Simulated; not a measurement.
# Zr2NS2 MXene monolayer in a perpendicular field

Aim: how the Zr2NS2 MXene monolayer screens a field along its normal, and what the field does to its bands. A positive field points along +c.

Program: an electronic-structure code. Level of theory: plane-wave DFT, PBE-D3(BJ), built-in PAW. Results are calculated unless marked as measured.

## (1) The structure

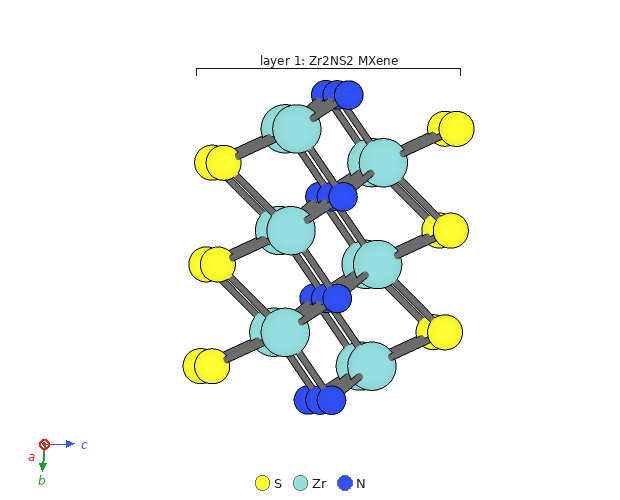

Start, viewed from the side, with the c axis across the page; sulfur yellow, zirconium light teal, nitrogen blue. 2×3×1 cells are drawn. Some periodic images of atoms are drawn too.

The cell holds 5 atoms: 2 S, 2 Zr and 1 N. Its edges and angles: a = 3.217 Å, b = 3.217 Å, c = 43.448 Å, α = 90.0°, β = 90.0°, γ = 120.0°. Vacuum lies along c.

## (2) Relaxation

The starting cell is a guess, so the in-plane lattice and the atoms are relaxed first, with the slab cut off from its images along the normal.

input.yaml

```yaml
crystal:
  lattice:
    - [3.2175, 0.0, 0.0]
    - [-1.60875, 2.7864367367, 0.0]
    - [0.0, 0.0, 43.4484494511]
  atoms:
    - { symbol: S, position: [0.3333333333, 0.6666666667, 0.4280935277] }
    - { symbol: Zr, position: [0.6666666667, 0.3333333333, 0.4707805504], spin: 1.0 }
    - { symbol: "N", position: [0.0, 0.0, 0.5] }
    - { symbol: Zr, position: [0.3333333333, 0.6666666667, 0.5292194496], spin: 1.0 }
    - { symbol: S, position: [0.6666666667, 0.3333333333, 0.5719064723] }
  periodic: [true, true, false]
magnetization:
  spin_polarized: true
kpoints:
  mp_grid: { grid: [12, 12, 1] }
hamiltonian:
  xc: pbe
  dispersion: d3bj
scf:
  occupations: { method: fermi_dirac, width: 0.05 }
  convergence: { dr2_threshold: 1.0e-09 }
relax:
  f_tol: 0.004
  max_steps: 90
  cell: {}
output:
  write_potential: true
  write_density: true
  volumetric_format: npy
```

Started as:

```console
dft run input.yaml --threads 4 --pin off --max-ram 6144MiB --backend cpu --events-out ev --progress --plain --runs-dir out
```

Planned after this: atoms held, field 0; single point, field 0.05 V/Å; atoms held, field -0.05 V/Å; single point, field 0.1 V/Å; single point, field 0.2 V/Å; atoms held, field 0.3 V/Å; response, atoms held; varying the input; the same run with other settings. Settings of the main run: cutoff 420 eV, 18×18×1 k-mesh, smearing width 0.02585 eV, 1 layers, stack Zr2NS2 MXene monolayer.

What does the calculation give for the equivalent conductor thickness, atoms held?

The induced dipole equals that of a perfect conductor 7.48 Å thick, while the outer atoms lie 5.72 Å apart. There is no gap over 0.03 eV, with or without the field. The first relaxation ran with spin and lost its moment, and the later runs have none; other magnetic states were not tried.

* gap without field: none
* work function, upper face: 5.79 eV
* equivalent conductor thickness, atoms held: 7.48 Å

Spin-orbit coupling is left out. The MXene's terminations sit over the metal atoms of its far layer; the site over carbon or nitrogen, which some compounds prefer, was not run.

Wall times in the study that this comes from, which may hold more runs than are used here (Zr2S2N, 5 atoms), all on 4 threads of Intel Xeon Platinum 8259CL at 2.50GHz (Skylake/Cascade Lake), shared host:

| run | level | k-mesh | cutoff | runs | wall time |
| --- | --- | --- | --- | --- | --- |
| cell relaxation | PBE-D3(BJ), spin-polarised | 12×12×1 | 420 eV | 1 | 1.8 min |
| SCF, bands and DOS | PBE-D3(BJ) | 18×18×1 | 420 eV | 2 | 24 to 26 s each |
| SCF and bands | PBE-D3(BJ) | 18×18×1 | 420 eV | 4 | 11 to 12 s each |
| SCF and bands (altered settings) | PBE-D3(BJ) | 18×18×1 | 300 eV | 1 | 8 s |
| SCF and bands (ended with an error) | PBE-D3(BJ) | 18×18×1 | – | 1 | 0.03 s |

[Logs are printed without paths, hosts, clocks, repeated set-up lines and the standing remarks that a program may print on its own settings, such as how far it seeks lower states.]

[Hosts, paths, dates, database ids (printed as entryN), source tags and the programs' standing remarks are cut or masked in the printed files.]

[Maps of the electrostatic potential energy from the program leave out the sawtooth potential of an applied field or a dipole correction, so their vacuum need not be flat; planar profiles and work functions include it.]
